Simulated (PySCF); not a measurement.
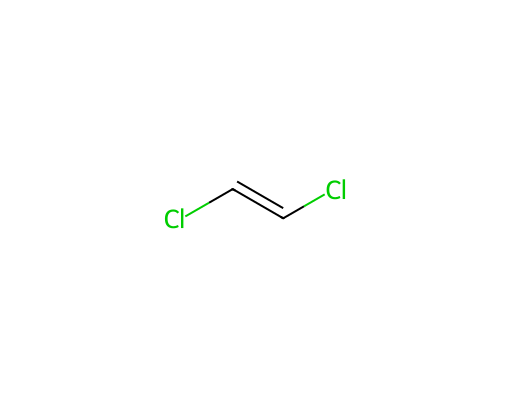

Simulated data, not a measurement (program: PySCF).

> Give its SMILES.

Cl/C=C/Cl

> Give the formula, hydrogens included.

C2H2Cl2.

Run time: the PBE0-D3(BJ)/def2-SVP geometry optimisation behind this (6 atoms in its input) took 6.8 s on one thread (processor not recorded).
